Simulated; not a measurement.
# Rh(111) / 1 × (1 Pt(111), 1 Rh(111)) / Rh(111): do interface resistances add?, part 2 of 2

Do coherent reflections add up in Rh(111) / 1 × (1 Pt(111), 1 Rh(111)) / Rh(111)?

unnamed code; plane-wave DFT, PBE, PAW files; ballistic transport by layer matching (Landauer), zero bias.

So far. Step 4 (With 4 films, k-mesh 16×16×1, bilayers 4): The conductance of the junction is 1.6e15 S/m², 0.20 % under the 1.6e15 S/m² of the last finished run, within the error estimates, leads' steps apart, of 2.2 and 2.1 %.

## 5. With 6 films, k-mesh 16×16×1, bilayers 6

The stack now holds 6 films; the k-mesh follows the cell, and the energies span -0.27 to 0.27 eV.

System of this step: Rh(111) / 6 × (1 Pt(111), 1 Rh(111)) / Rh(111). The cell holds 19 atoms: 13 Rh and 6 Pt. Cell: a = 2.689 Å, b = 2.689 Å, c = 43.019 Å, α = 91.8°, β = 88.2°, γ = 120.0°. It derives from Rh and Pt. Regions: lead, 8 atoms (8 Rh); films, 11 atoms (6 Pt and 5 Rh). The structure is stacked along c, and the current runs across the ab planes.

File input.yaml:

```yaml
crystal:
  lattice:
    - [2.6891977995, 0.0, 0.0]
    - [-1.3445988998, 2.3289136102, 0.0]
    - [1.3445988998, -0.7763045367, 42.9911638269]
  atoms:
    - { symbol: Rh, position: [0.991487705, 0.008512295, 0.0255368849] }
    - { symbol: Rh, position: [0.3077964484, 0.6922035516, 0.0766106548] }
    - { symbol: Rh, position: [0.6241051918, 0.3758948082, 0.1276844247] }
    - { symbol: Rh, position: [0.9404139351, 0.0595860649, 0.1787581946] }
    - { symbol: Pt, position: [0.2559005015, 0.7440994985, 0.2322984955] }
    - { symbol: Rh, position: [0.5713870679, 0.4286129321, 0.2858387964] }
    - { symbol: Pt, position: [0.8868736342, 0.1131263658, 0.3393790973] }
    - { symbol: Rh, position: [0.2023602006, 0.7976397994, 0.3929193982] }
    - { symbol: Pt, position: [0.517846767, 0.482153233, 0.4464596991] }
    - { symbol: Rh, position: [0.8333333333, 0.1666666667, 0.5] }
    - { symbol: Pt, position: [0.1488198997, 0.8511801003, 0.5535403009] }
    - { symbol: Rh, position: [0.4643064661, 0.5356935339, 0.6070806018] }
    - { symbol: Pt, position: [0.7797930324, 0.2202069676, 0.6606209027] }
    - { symbol: Rh, position: [0.0952795988, 0.9047204012, 0.7141612036] }
    - { symbol: Pt, position: [0.4107661652, 0.5892338348, 0.7677015045] }
    - { symbol: Rh, position: [0.7262527315, 0.2737472685, 0.8212418054] }
    - { symbol: Rh, position: [0.0425614749, 0.9574385251, 0.8723155753] }
    - { symbol: Rh, position: [0.3588702183, 0.6411297817, 0.9233893452] }
    - { symbol: Rh, position: [0.6751789616, 0.3248210384, 0.9744631151] }
kpoints:
  mp_grid: { grid: [16, 16, 1] }
hamiltonian:
  xc: pbe
scf:
  occupations: { method: fermi_dirac, width: 0.1 }
output:
  transmission:
    leads: [[0, 1]]
    kmesh: [32, 32]
    e_range: [-0.27, 0.27]
    de: 0.036
  write_potential: true
  write_density: true
  volumetric_format: npy
```

Command:

```
$ dft run input.yaml --threads 4 --pin off --max-ram 8192MiB --backend cpu --events-out ev --progress --plain --runs-dir out
```

Numbers of over 12 decimals in the logs are rounded to 6 here.

The program printed:

```text
[...]
Crystal: 19 atoms, lattice volume = 269.250 Å³
Basis set: ecut = 420 eV, 5345 PW (Γ)
Bands: 198, of which v1, the nominal top of the filled ones, is band 165 counted from 1 (164 counted from 0)
Symmetry: 4 space group operations
k-points: 73 of 256
[...]
--- Transmission ---
  basis      : 55 plane waves across, 78 finite elements along
  points     : 273, standing for a mesh of 32 x 32
[...]
filled         : 12.1 meV under the level at which it is neutral
    channels       : 1.792969e0 a spin
[...]
slowest decay  : 0.0676 /Å at (0.4062, 0.1875)
  junction   : crystal 0 to crystal 0, 0.70 to 41.49 Å
    transmission   : 1.288452e0 a spin
[...]
resistance     : 1.8379e-4 Ω µm² beyond half of each lead's own
[key lines of the parts left out:]
SCF converged after 10 iterations
Free energy (F): -158375.752553 eV
Fermi energy:    22.767237 eV
```

Wall time 6.9 min (4 threads of Arm Neoverse V1, shared host); peak memory 2.9 GiB.

Numbers from this step:

```
free energy                                                                : -158375.7526 eV
energy at zero smearing                                                    : -158375.2769 eV
Fermi energy                                                               : 22.77 eV
step of the lead's potential                                               : 9.1 meV
lead conductance per cell                                                  : 1.798 G₀
conductance of the junction                                                : 1.58e15 S/m²
junction conductance per cell                                              : 1.276 G₀
estimated errors of the junction's conductance                             : 0.5, 1.2, 2, 8.3, 0.6 % (energy step, band edges, k-mesh, leads' steps, distance from neutral)
area resistance that the stack adds (contact term taken off, spin by spin) : 0.1838 fΩ m²
```

Per spin. Table of transmission, zone mean by energy, zero at the Fermi level:

```csv
energy (eV),"transmission, zone mean"
-0.270,1.23
-0.234,1.26
-0.198,1.27
-0.162,1.27
-0.126,1.29
-0.090,1.29
-0.054,1.28
-0.018,1.29
0.018,1.29
0.054,1.22
0.090,1.23
0.126,1.14
0.162,1.06
0.198,1.01
0.234,0.904
0.270,0.868
```

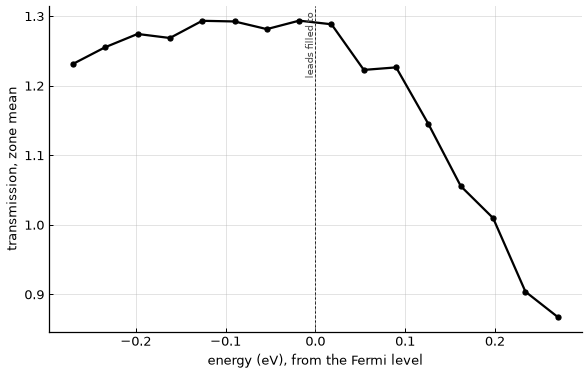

Transmission, zone mean against energy.

The conductance of the junction is 1.6e15 S/m², 1.4 % under the 1.6e15 S/m² of the last finished run, within the error estimates, leads' steps apart, of 2.1 and 2 %.

## 6. With 8 films, k-mesh 16×16×1, bilayers 8

The stack now holds 8 films; the k-mesh follows the cell, and the energies span -0.27 to 0.27 eV.

System of this step: Rh(111) / 8 × (1 Pt(111), 1 Rh(111)) / Rh(111). The cell holds 23 atoms: 15 Rh and 8 Pt. Cell: a = 2.689 Å, b = 2.689 Å, c = 52.221 Å, α = 88.5°, β = 91.5°, γ = 120.0°. It derives from Rh and Pt. Regions: lead, 8 atoms (8 Rh); films, 15 atoms (8 Pt and 7 Rh). The structure is stacked along c, and the current runs across the ab planes.

File input.yaml:

```yaml
crystal:
  lattice:
    - [2.6891977995, 0.0, 0.0]
    - [-1.3445988998, 2.3289136102, 0.0]
    - [-1.3445988998, 0.7763045367, 52.1982032155]
  atoms:
    - { symbol: Rh, position: [0.0070108442, 0.9929891558, 0.0210325325] }
    - { symbol: Rh, position: [0.3543658658, 0.6456341342, 0.0630975974] }
    - { symbol: Rh, position: [0.7017208875, 0.2982791125, 0.1051626624] }
    - { symbol: Rh, position: [0.0490759091, 0.9509240909, 0.1472277273] }
    - { symbol: Pt, position: [0.3971080871, 0.6028919129, 0.1913242614] }
    - { symbol: Rh, position: [0.7451402652, 0.2548597348, 0.2354207955] }
    - { symbol: Pt, position: [0.0931724432, 0.9068275568, 0.2795173296] }
    - { symbol: Rh, position: [0.4412046212, 0.5587953788, 0.3236138637] }
    - { symbol: Pt, position: [0.7892367993, 0.2107632007, 0.3677103978] }
    - { symbol: Rh, position: [0.1372689773, 0.8627310227, 0.4118069318] }
    - { symbol: Pt, position: [0.4853011553, 0.5146988447, 0.4559034659] }
    - { symbol: Rh, position: [0.8333333333, 0.1666666667, 0.5] }
    - { symbol: Pt, position: [0.1813655114, 0.8186344886, 0.5440965341] }
    - { symbol: Rh, position: [0.5293976894, 0.4706023106, 0.5881930682] }
    - { symbol: Pt, position: [0.8774298674, 0.1225701326, 0.6322896022] }
    - { symbol: Rh, position: [0.2254620454, 0.7745379546, 0.6763861363] }
    - { symbol: Pt, position: [0.5734942235, 0.4265057765, 0.7204826704] }
    - { symbol: Rh, position: [0.9215264015, 0.0784735985, 0.7645792045] }
    - { symbol: Pt, position: [0.2695585795, 0.7304414205, 0.8086757386] }
    - { symbol: Rh, position: [0.6175907576, 0.3824092424, 0.8527722727] }
    - { symbol: Rh, position: [0.9649457792, 0.0350542208, 0.8948373376] }
    - { symbol: Rh, position: [0.3123008009, 0.6876991991, 0.9369024026] }
    - { symbol: Rh, position: [0.6596558225, 0.3403441775, 0.9789674675] }
kpoints:
  mp_grid: { grid: [16, 16, 1] }
hamiltonian:
  xc: pbe
scf:
  occupations: { method: fermi_dirac, width: 0.1 }
output:
  transmission:
    leads: [[0, 1]]
    kmesh: [32, 32]
    e_range: [-0.27, 0.27]
    de: 0.036
  write_potential: true
  write_density: true
  volumetric_format: npy
```

The program printed:

```text
[...]
Crystal: 23 atoms, lattice volume = 326.913 Å³
Basis set: ecut = 420 eV, 6493 PW (Γ)
Bands: 240, of which v1, the nominal top of the filled ones, is band 200 counted from 1 (199 counted from 0)
Symmetry: 4 space group operations
k-points: 73 of 256
[...]
--- Transmission ---
  basis      : 55 plane waves across, 94 finite elements along
  points     : 273, standing for a mesh of 32 x 32
[...]
filled         : 11.8 meV under the level at which it is neutral
    channels       : 1.792969e0 a spin
[...]
slowest decay  : 0.0668 /Å at (0.4062, 0.1875)
  junction   : crystal 0 to crystal 0, 0.70 to 50.70 Å
    transmission   : 1.262474e0 a spin
[...]
resistance     : 1.8783e-4 Ω µm² beyond half of each lead's own
[key lines of the parts left out:]
SCF converged after 10 iterations
Free energy (F): -196227.548277 eV
Fermi energy:    22.804806 eV
```

It took 9.3 min on 4 threads; peak memory 4.2 GiB.

This step gave:

```yaml
free_energy: -196227.5483 eV
energy_at_zero_smearing: -196226.9675 eV
fermi_energy: 22.80 eV
conductance_of_the_junction: 1.57e15 S/m²
junction_conductance_per_cell: 1.268 G₀
estimated_errors_of_the_junction_s_conductance: 0.2, 1.6, 2.1, 9.3, 0.4 % (energy step, band edges, k-mesh, leads' steps, distance from neutral)
area_resistance_that_the_stack_adds_contact_term_taken_off_spin_by_spin: 0.1878 fΩ m²
```

Per spin. Transmission, zone mean against energy, zero at the Fermi level:

```csv
energy (eV),"transmission, zone mean"
-0.270,1.22
-0.234,1.27
-0.198,1.24
-0.162,1.26
-0.126,1.27
-0.090,1.28
-0.054,1.28
-0.018,1.30
0.018,1.26
0.054,1.24
0.090,1.18
0.126,1.14
0.162,1.04
0.198,1.01
0.234,0.891
0.270,0.870
```

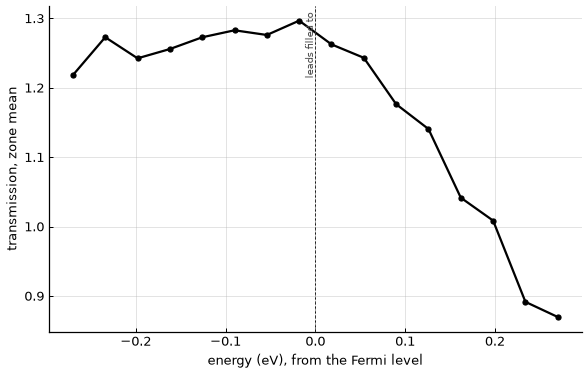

Transmission, zone mean against energy.

The conductance of the junction is 1.6e15 S/m², 0.63 % under the 1.6e15 S/m² of the last finished run, within the error estimates, leads' steps apart, of 2 and 2.1 %.

## 7. All levels side by side

Times are for 4 threads of Arm Neoverse V1, shared host. Results by setting:

```csv
no.,bilayers,"area resistance that the stack adds (contact term taken off, spin by spin) (fΩ m²)",conductance of the junction (S/m²),time,memory (GiB)
1,1,0.1496,1.67e15,2.1 min,0.82
2,2,0.1738,1.60e15,3.3 min,1.2
3,4,0.1747,1.60e15,2.2 min,1.3
4,6,0.1838,1.58e15,6.9 min,2.9
5,8,0.1878,1.57e15,9.3 min,4.2
```

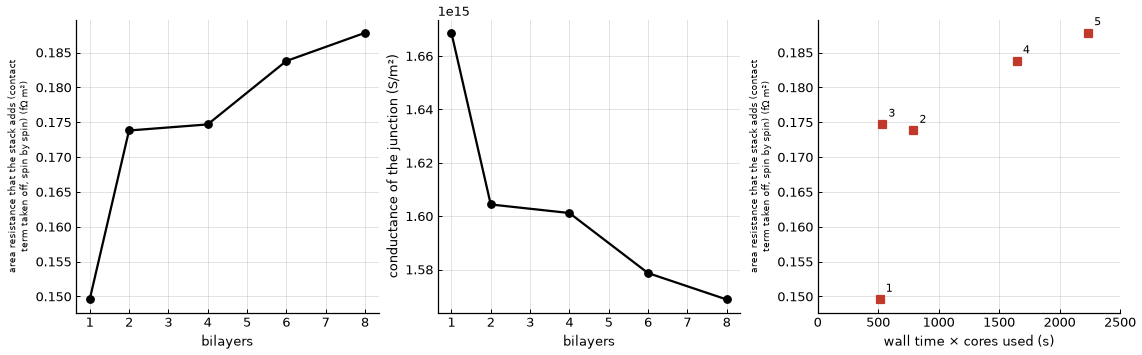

The series as plots; the last panel sets the first result against cost, with the runs numbered as in the table.

## 8. Outcome

```json
{
 "area resistance, 1 film": "0.150 fΩ m²",
 "area resistance, 2 films": "0.174 fΩ m²",
 "area resistance, 4 films": "0.175 fΩ m²",
 "area resistance, 6 films": "0.184 fΩ m²",
 "area resistance, 8 films": "0.188 fΩ m²"
}
```

The stack adds 0.15 fΩ m² with 1 film and 0.19 fΩ m² with 8. From 2 films on no step exceeds the two runs' error estimates together, so further interfaces add little that these runs resolve. Atoms sit on ideal sites and aren't relaxed. Spin-orbit coupling is left out, which matters for Pt. Pt(111) is compressed by 3.0 % in plane to fit Rh(111), at its own atomic volume. 1 further run is left out: refused by the program, or repeats without effect or without named leads.

[Logs are printed without paths, hosts, clocks, repeated set-up lines and the standing remarks that a program may print on its own settings, such as how far it seeks lower states.]

[Hosts, paths, dates, database ids (printed as entryN), source tags and the programs' standing remarks are cut or masked in the printed files.]
